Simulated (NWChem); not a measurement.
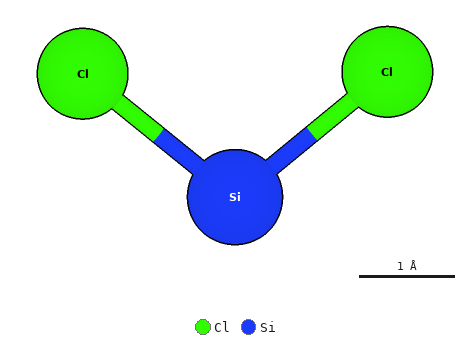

The structure as given in the input (ball-and-stick view, seen on its broad side). Bond lengths as drawn: Cl–Si 2.08 Å.

SiCl2: single-point calculation

- system: SiCl2, multiplicity 3
- method: HF/cc-pVTZ, UHF (NWChem 7.3.0)

The geometry is that of the parent species in another charge or spin state. The geometry comes from this level: PBE0-D4/def2-TZVP.

## Input
```python
from ase import Atoms
from ase.calculators.nwchem import NWChem

molecule = Atoms(['Cl', 'Si', 'Cl'], positions=[
    [0.293800, 1.603800, 0.338000],
    [-0.770100, -0.010400, -0.422000],
    [0.476300, -1.593400, 0.084000],
])

calc = NWChem(
    label='test',
    theory='scf',
    memory='2200 mb',
    basis='cc-pVTZ',
    basispar='spherical bse',
    scf={'nopen': '2', 'uhf': None, 'thresh': '1e-08', 'maxiter': '80'},
    task='energy',
)
molecule.calc = calc

e = molecule.get_potential_energy()
print(f"E = {e:.6f} eV")
```

## File test.nwi
```
title "test"

permanent_dir test

scratch_dir test

start test

geometry units angstrom nocenter noautosym noautoz
  Cl 2.9380000000000001e-01 1.6037999999999999e+00 3.3800000000000002e-01
  Si -7.7010000000000001e-01 -1.0400000000000000e-02 -4.2199999999999999e-01
  Cl 4.7630000000000000e-01 -1.5933999999999999e+00 8.4000000000000005e-02
end

memory 2200 mb

basis spherical bse noprint
   * library cc-pVTZ
end

scf
  nopen 2
  uhf
  thresh 1e-08
  maxiter 80
end

task scf energy
```

Machine: 1 thread of Intel Xeon (Granite Rapids), 16 GiB of memory available, shared host.

Run as:
```bash
export ASE_NWCHEM_COMMAND="nwchem PREFIX.nwi > PREFIX.nwo"
python run.py
```

## What the program printed
```
E = -32871.178928 eV
```

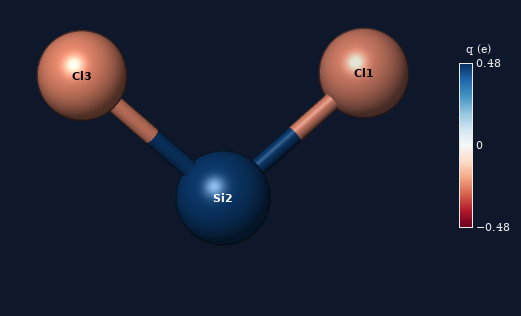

Mulliken charges, as the colour of each atom (ball-and-stick view, seen at a tilt; atoms are numbered from 1 in the order of the input; Mulliken charges depend strongly on the basis). By element: Cl −0.23 and Si +0.46 e.

## Summary

```json
{"quantity": "outcome", "value": "converged"}
{"quantity": "total energy", "value": "−1207.993555 hartree"}
{"quantity": "basis functions", "value": "102"}
{"quantity": "⟨S²⟩", "value": "2.007"}
{"quantity": "dipole moment", "value": "1.87 D"}
{"quantity": "wall time", "value": "1.8 min"}
{"quantity": "peak memory", "value": "0.1 GiB"}
```
